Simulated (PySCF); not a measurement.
# NMR shielding calculation of C6H9NO2Si

C6H9NO2Si, SMILES C=C[C@H]1C[C@H](C#N)O[SiH2]O1, computed with GIAO LC-wPBE/pcSseg-1 NMR shielding, non-relativistic, IEF-PCM methanol (PySCF 2.14.0).

The geometry comes from this level: GFN1-xTB. Figures and captions count atoms from 1; the log counts them from 0 in places.

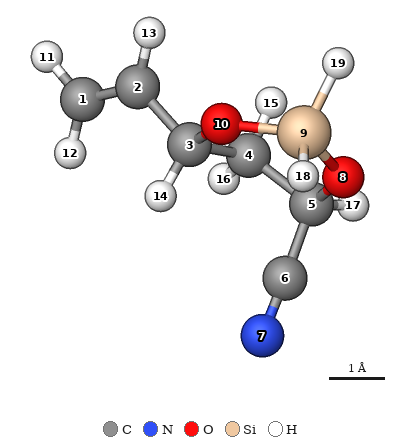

*The structure as given in the input (ball-and-stick view, seen at a tilt; atoms are numbered from 1 in the order of the input).*

Bond lengths as drawn: C–C 1.32 to 1.55 Å, C–H 1.08 to 1.10 Å, C–N 1.15 Å, C–O 1.41 to 1.42 Å, H–Si 1.44 Å and O–Si 1.64 to 1.65 Å.

## The input
```
{"job": {"xc": "LC-wPBE", "basis": "pcSseg-1", "solvent": "methanol", "kind": "nmr", "pop": false}, "charge": 0, "multiplicity": 1}
C      2.969932     0.079498    -0.636713
C      1.962835    -0.622047    -0.143538
C      0.659167    -0.006704     0.298400
C     -0.260095     0.173502    -0.935581
C     -1.706865     0.575522    -0.566190
C     -1.705755     1.924472     0.018061
N     -1.665265     2.988603     0.445059
O     -2.283362    -0.353406     0.321842
Si    -1.535802    -1.251273     1.489065
O      0.032637    -0.844338     1.253493
H      3.886181    -0.389328    -0.968359
H      2.931311     1.157517    -0.733159
H      2.013640    -1.701799    -0.048611
H      0.839180     0.976872     0.759394
H     -0.307021    -0.774950    -1.478279
H      0.170306     0.931759    -1.593320
H     -2.313948     0.604188    -1.486546
H     -1.951743    -0.813365     2.794080
H     -1.745137    -2.645473     1.203439
```

The first line tells a small driver script what to run in PySCF; the rest is the geometry in Å.

Hardware: 1 CPU thread, shared host.

Launch command:
```bash
OMP_NUM_THREADS=1 python <driver script> task.json out
```

## What the program printed
```
coarse grid: 16960 points
cycle   1  E = -728.0145739335  dE =  1.971e+00  |g| = 1.070e+00  |ddm| = 4.005e+00
cycle   2  E = -727.9853937618  dE =  2.918e-02  |g| = 1.221e+00  |ddm| = 1.401e+00
cycle   3  E = -728.2398246299  dE = -2.544e-01  |g| = 9.837e-02  |ddm| = 7.445e-01
cycle   4  E = -728.2413095445  dE = -1.485e-03  |g| = 7.192e-02  |ddm| = 1.148e-01
cycle   5  E = -728.2423004098  dE = -9.909e-04  |g| = 1.306e-02  |ddm| = 5.694e-02
cycle   6  E = -728.2423425481  dE = -4.214e-05  |g| = 3.294e-03  |ddm| = 1.636e-02
cycle   7  E = -728.2423457926  dE = -3.245e-06  |g| = 7.752e-04  |ddm| = 6.215e-03
final grid: 160936 points
cycle   8  E = -728.3412905834  dE = -5.843e-05  |g| = 6.572e-03  |ddm| = 3.428e-02
cycle   9  E = -728.3412926041  dE = -2.021e-06  |g| = 5.581e-03  |ddm| = 8.010e-03
cycle  10  E = -728.3412975168  dE = -4.913e-06  |g| = 9.046e-04  |ddm| = 3.427e-03
cycle  11  E = -728.3412976458  dE = -1.290e-07  |g| = 2.105e-04  |ddm| = 7.116e-04
cycle  12  E = -728.3412976559  dE = -1.007e-08  |g| = 1.365e-04  |ddm| = 2.887e-04
cycle  13  E = -728.3412976596  dE = -3.698e-09  |g| = 2.183e-05  |ddm| = 1.031e-04
cycle  14  E = -728.3412976597  dE = -1.889e-10  |g| = 7.905e-06  |ddm| = 4.135e-05
```

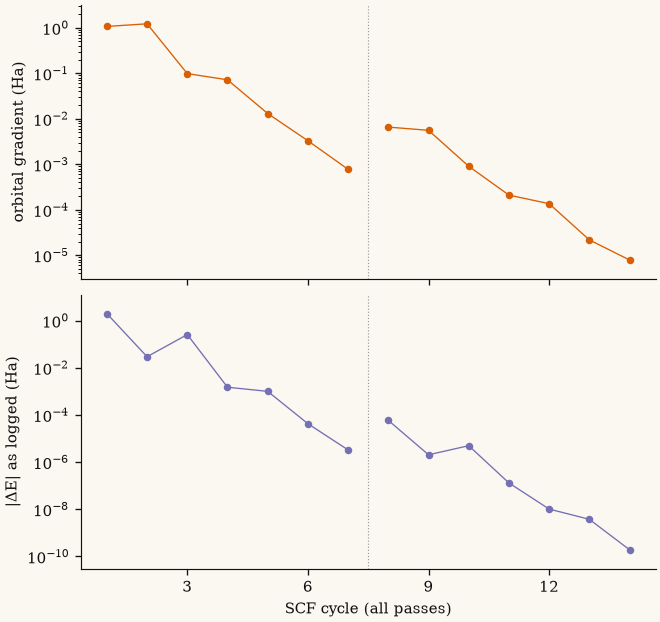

*Convergence of the self-consistent field: orbital gradient and size of the energy change against the SCF cycle. The dotted line marks the change from a coarse to the final integration grid.*

The first 7 cycles use a coarse grid, the final grid takes over at cycle 8, and the field converges after 14 cycles in all.

```
converged SCF energy = -728.3412976597

GIAO shielding tensors (ppm)
atom      isotropic    diamagn.    paramagn.     s11        s22        s33       span
  0 C       62.679     254.191    -191.512    -59.910     73.499    174.448    234.358
  1 C       33.666     255.786    -222.121    -91.218     52.804    139.411    230.629
  2 C      116.385     245.256    -128.871     93.650    105.994    149.512     55.861
  3 C      146.613     252.510    -105.897    131.985    147.727    160.127     28.143
  4 C      127.000     247.106    -120.105    106.196    115.857    158.947     52.751
  5 C       57.658     263.394    -205.735    -63.494    -58.782    295.251    358.745
  6 N      -18.804     341.747    -360.551   -174.056   -166.692    284.336    458.393
  7 O      309.678     397.531     -87.852    259.963    331.777    337.296     77.333
  8 Si     380.383     881.346    -500.963    319.060    396.122    425.966    106.906
  9 O      300.387     401.153    -100.766    266.625    286.669    347.867     81.242
 10 H       25.881      27.839      -1.958     22.974     24.996     29.673      6.699
 11 H       25.938      31.514      -5.576     22.142     24.803     30.869      8.728
 12 H       25.044      31.354      -6.310     22.538     24.126     28.467      5.929
 13 H       26.328      33.451      -7.123     23.812     25.190     29.983      6.170
 14 H       29.206      33.228      -4.022     25.503     28.541     33.574      8.071
 15 H       29.842      33.167      -3.325     25.956     28.649     34.921      8.965
 16 H       26.292      27.589      -1.297     23.011     24.282     31.583      8.572
 17 H       27.022      29.962      -2.940     23.851     24.096     33.120      9.269
 18 H       27.022      30.263      -3.241     23.745     24.172     33.149      9.404
```

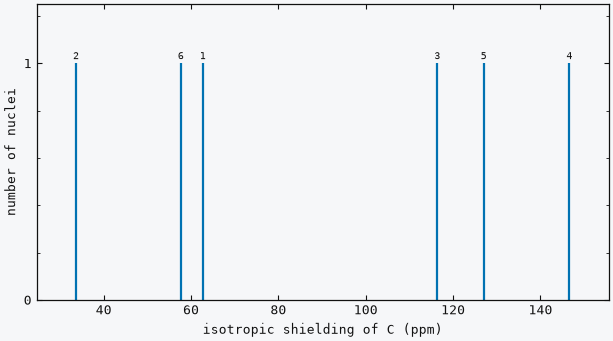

*Isotropic shieldings of the carbon nuclei in this fixed geometry, labelled by atom number; shielding grows to the right, so chemical shift grows to the left.*

The least shielded is C2 (33.7 ppm), the most shielded C4 (146.6 ppm).

## Results in brief

| quantity | value |
| --- | --- |
| outcome | converged |
| total energy | −728.341298 hartree |
| HOMO | −10.31 eV |
| LUMO | 2.30 eV |
| dipole moment | 4.59 D |
| isotropic shielding, C | 33.7 to 146.6 ppm |
| isotropic shielding, N | −18.8 ppm |
| isotropic shielding, O | 300.4 to 309.7 ppm |
| isotropic shielding, Si | 380.4 ppm |
| isotropic shielding, H | 25.0 to 29.8 ppm |
| wall time | 83 s |
| peak memory | 1.2 GiB |

Hardware used: one thread of Arm Neoverse V1. The machine was shared with other jobs.
